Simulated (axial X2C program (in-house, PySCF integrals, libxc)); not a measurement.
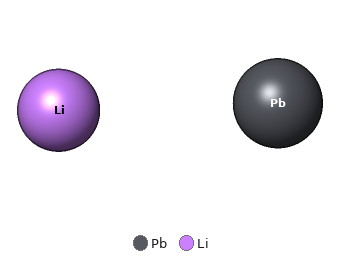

Figure 1. The molecule at the reference distance of 2.998 Å.

PbLi⁺: relativistic diatomic calculation

PbLi⁺, single determinant with M_S = 0 and |Λ| = 0 (not the lowest found). Computed at this level: PBE0, spin-free X2C-1e, Pb dyall-cv3z, Li dyall-cv3z (cores contracted) (axial X2C program (in-house, PySCF integrals, libxc)).

### The input
```
{"zs": [82, 3], "q": 1, "bas": ["dyall-cv3z", "dyall-cv3z"], "levels": ["PBE0", "HF", "TPSS"], "cc": true, "r0": 2.77, "thr": -2.0, "nmax": 90, "npts": 10, "nst": 2, "ntry": 6}
```

The line is the task of a batch: nuclear charges, charge, bases, the levels to run, a first guess of the distance and further settings. This report covers PBE0 without spin-orbit coupling. The log is that of the reference distance 2.998 Å, started from orbitals converged before.

Hardware: 1 thread of Intel Xeon (Sapphire Rapids), 192 GiB of memory available, shared host.

Launched within a batch (the task file carries these settings):
```bash
python <driver script> task.json out
```

### Output
```
spin-free X2C-1e  PBE0
basis functions 203  fitting functions 1045  grid points 5086
iter        total energy     max residual
   1     -20893.272442082     7.12e-05
   2     -20893.272442088     5.88e-05
   3     -20893.272442102     4.53e-06
   4     -20893.272442102     3.46e-06
converged
one-electron -28652.20777204  Coulomb 8112.10375260  exact exchange -97.67397183  xc functional -298.91592977  nuclear repulsion 43.42147895
```

### The points of the curve

```tsv
R (Å)	E (hartree)	dipole (D; origin at the first atom, positive when the second is positive)	highest filled (eV)	lowest empty (eV)
2.818	−20893.270986	8.20	−9.63	−7.65
2.908	−20893.272108	8.41	−9.55	−7.59
2.998	−20893.272442	8.64	−9.47	−7.53
3.103	−20893.272068	8.92	−9.38	−7.47
3.208	−20893.271049	9.23	−9.28	−7.41
```

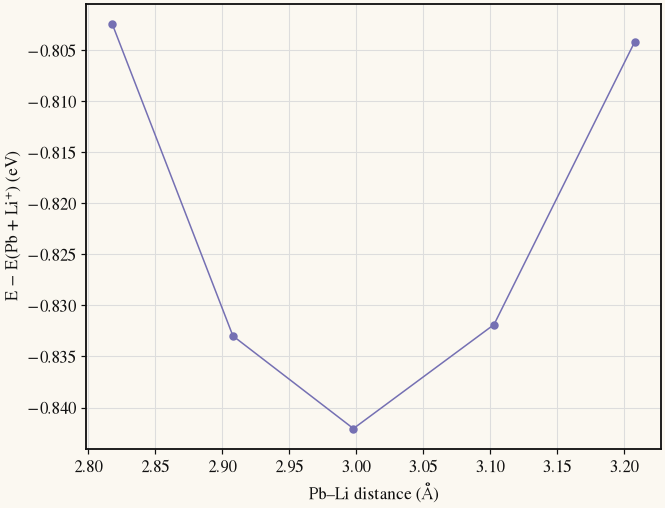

Figure 2. Energy at 5 bond lengths, for one set of occupations held fixed; the line joins the points. A polynomial of degree 3 through 5 points gives rₑ = 2.999 Å, ωₑ = 287.9 cm⁻¹ and Bₑ = 0.2762 cm⁻¹. The minimum lies 0.84 eV below Pb + Li⁺, each computed as one determinant at the same level.

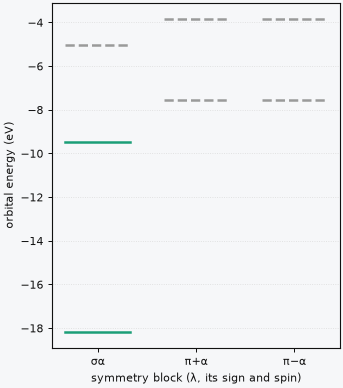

Figure 3. Orbital energies near the frontier at 3.00 Å, filled (solid) and empty (dashed); a label such as π−α means λ = −1 and α spin, and the β levels equal the α ones. The highest filled orbital (σα; 73 % Pb p, 15 % Li s) lies at −9.47 eV, the lowest empty one (π−α; 90 % Pb p, 6 % Li p) at −7.53 eV.

### Summary

```
                 quantity                 value
                  outcome             converged
           bond length rₑ               2.999 Å
                       ωₑ            287.9 cm⁻¹
    energy at the minimum  −20893.27244 hartree
depth below the fragments               0.84 eV
                wall time                   4 s
              peak memory              0.87 GiB
```

### Notes

Limits: 5 of the 10 points asked for were kept.
